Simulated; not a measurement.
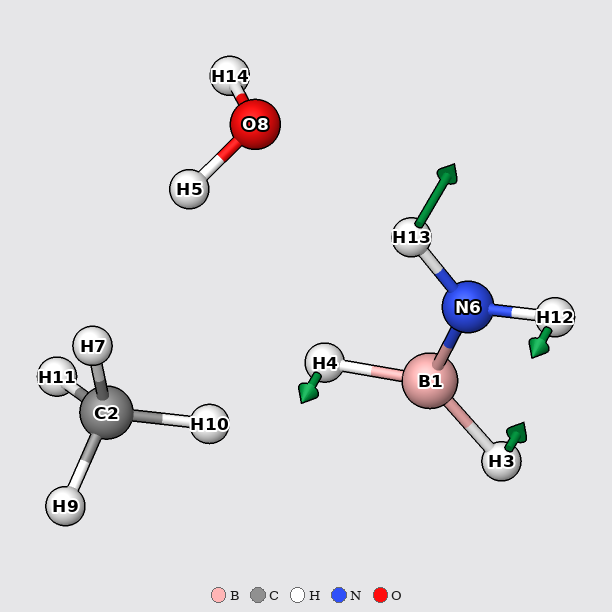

The arrows show one normal mode. Harmonic vibrations computed with RKS PBE0-D4/def2-TZVP at a stationary point of the same level.

Question: At what wavenumber does it lie?

Answer: 941 cm⁻¹; it is mode 15 of 36 counted from the lowest.

Cost: the PBE0-D4/def2-TZVP vibrational analysis behind this (14 atoms in its input) needed 2.1 min of wall time on 4 threads (processor not recorded). The program was a development build.
